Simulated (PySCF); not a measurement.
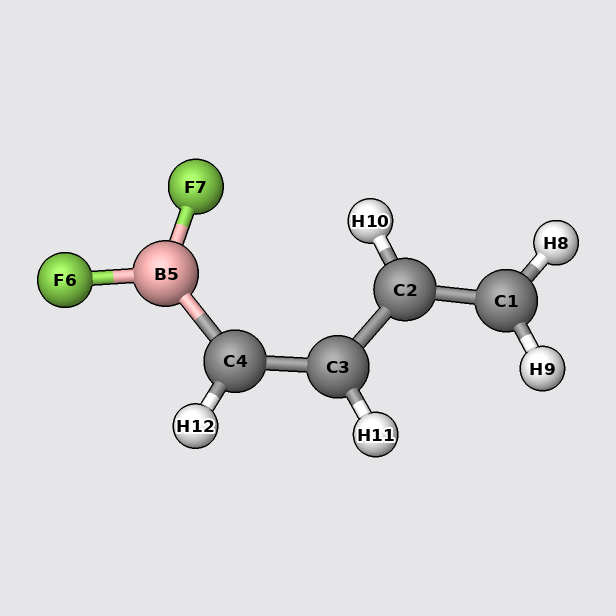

The computed structure is the end point of a GFN2-xTB optimisation. No frequency run is at hand to confirm it as a minimum. Properties computed with delta-SCF UKS SCAN, pcX-2 on the ionised atom, pcseg-1 elsewhere, spin-free X2C (PySCF 2.14.0).

Give the core-electron binding energies (to vacuum) of C1 1s, C2 1s, C3 1s, C4 1s, B5 1s, F6 1s.

```
atom  level  binding energy (eV)
  C1     1s                290.4
  C2     1s                290.9
  C3     1s                291.2
  C4     1s                290.1
  B5     1s                198.5
  F6     1s                692.9
```

The geometry is semi-empirical. Around B such bond lengths and angles can be off by a tenth of an ångström or more and by several degrees, and values that hang on the shape move with them.

The PySCF run behind this (12 atoms in its input) took 49 s of wall time on one thread (processor not recorded).
